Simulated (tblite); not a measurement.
# Run report: C₅H₇P₂ (charge −1), frequency calculation

System: C₅H₇P₂, charge −1, SMILES Cc1c[p-]c(C)p1.
Method: GFN2-xTB harmonic vibrations, gas phase (tblite 0.8.0).

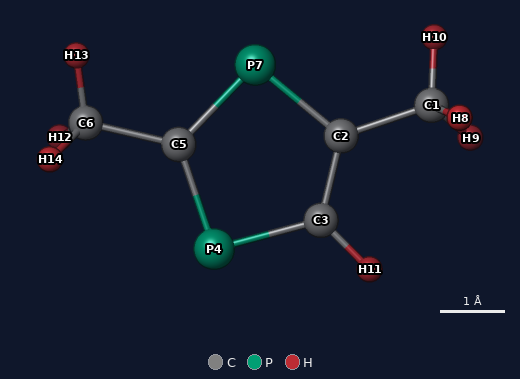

*The structure (ball-and-stick view, seen on its broad side; atoms are numbered from 1 in the order of the input).*

Input
```
{"job": {"kind": "ir", "xc": "GFN2-xTB", "basis": "xTB"}, "charge": -1, "multiplicity": 1}
C     -2.585337    -0.539792     0.058397
C     -1.159229    -0.059837     0.024710
C     -0.839023     1.271346     0.056097
P      0.846633     1.720040     0.028634
C      1.401736     0.071857    -0.031347
C      2.867514    -0.269944    -0.091747
P      0.193850    -1.179953    -0.039952
H     -3.033729    -0.359430     1.039512
H     -3.189132    -0.016095    -0.686832
H     -2.629738    -1.609134    -0.145143
H     -1.602324     2.043130     0.094655
H      3.286678    -0.025976    -1.071728
H      3.010881    -1.337036     0.085175
H      3.430542     0.290351     0.657402
```

The first line tells a small driver script what to run in tblite; the rest is the geometry in Å.

Hardware: 1 CPU thread, shared host.

Launch command:
```bash
OMP_NUM_THREADS=1 python <driver script> task.json out
```

Output
```
mode    cm-1     km/mol
  1     -36.3      0.18
  2      38.9      0.15
  3     138.1      3.86
  4     237.6      2.50
  5     242.5      0.51
  6     308.5      0.24
  7     357.1      0.47
  8     411.2      0.07
  9     425.7      0.02
 10     505.7      0.08
 11     628.8      0.05
 12     701.8      1.37
 13     740.8      1.09
 14     871.2      3.06
 15     889.8      0.67
 16     998.3      1.70
 17    1014.5      1.84
 18    1020.3      5.35
 19    1118.2      8.01
 20    1142.7     30.34
 21    1192.8      5.37
 22    1244.5     11.20
 23    1384.4      0.52
 24    1386.0      8.55
 25    1449.6      0.08
 26    1489.2      0.27
 27    1496.1      0.31
 28    1502.1      0.30
 29    1503.4      0.54
 30    2931.8     33.13
 31    2932.6    117.58
 32    2954.5     57.44
 33    2961.2     57.45
 34    2971.8    165.74
 35    2978.3     29.34
 36    3002.8     33.31
```

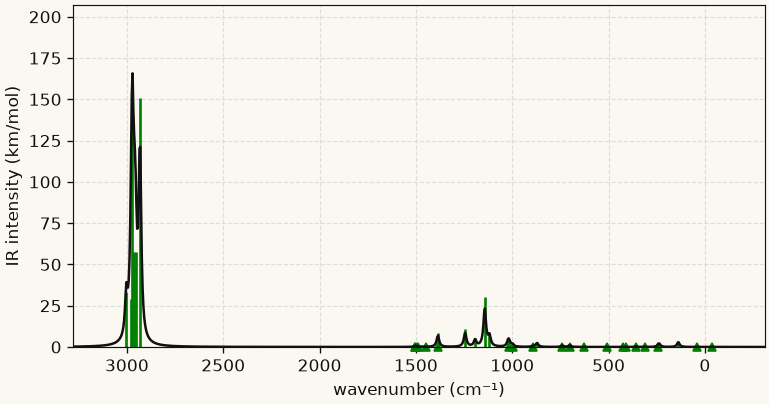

*Harmonic infrared spectrum, unscaled: sticks (degenerate modes added up, dark ones marked on the axis) with a Lorentzian envelope of 16 cm⁻¹ full width, scaled to the tallest stick; imaginary modes are drawn at negative wavenumbers.*

36 modes from 36i to 3003 cm⁻¹, 1 imaginary beyond 8i (36i cm⁻¹): not a clean minimum; so soft a mode can be a shallow saddle, an incomplete relaxation or noise of the force constants. The strongest line is at 2972 cm⁻¹ (166 km/mol).

Key numbers

```tsv
quantity	value
outcome	converged
total energy	−530.4556 eV
zero-point energy	64.5780 kcal/mol
peak memory	0.18 GiB
```

Run time: the GFN2-xTB harmonic vibrations run behind this (14 atoms in its input) needed 0.43 s on one thread of Arm Neoverse V1. The machine was shared with other jobs, which can slow a run.
